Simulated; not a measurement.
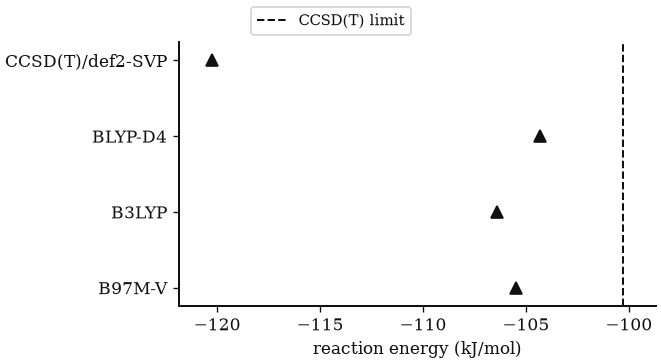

Electronic reaction energy of CH₆BGaTe (C[B]([GaH2])[TeH]) + SiH₃SOCl (O[SiH](S)Cl) → GaSiH₄SOCl (S[SiH](Cl)[O][GaH2]) + CH₅BTe (CB[TeH]) (SMILES in brackets) at several levels (functionals in def2-TZVPP unless a basis is named), isolated molecules at PBE0-D4 triple-zeta geometries, minima by their frequencies, no zero-point or thermal terms. The line is frozen-core CCSD(T) at the basis limit (MP2 extrapolated from triple and quadruple zeta, plus CCSD(T) less MP2 in a smaller set). No dispersion term is added to B3LYP. The distance of CCSD(T)/def2-SVP to the limit includes basis error. Core potentials past Kr. The limit lies 6.5 kJ/mol from CCSD(T)/def2-TZVPP, so the line itself is uncertain by a part of that.

> What range do the values span, the line included?

From −120.3 kJ/mol (CCSD(T)/def2-SVP) to −100.3 kJ/mol (CCSD(T) limit).

> What do zero-point energy and temperature add?

Zero-point change −1.5 kJ/mol; at 298.15 K and 1 bar the CCSD(T) limit plus thermal terms gives an enthalpy of reaction of −102.9 and a free energy of −101.1 kJ/mol (harmonic PBE0-D4 modes, ideal gas).

Known limits of this run: no scalar relativity up to krypton; outer-core shells are correlated without core-valence functions, which makes the correlated values less sure; spin-orbit coupling is left out, and with Te it can shift these values; one conformer of each flexible molecule.
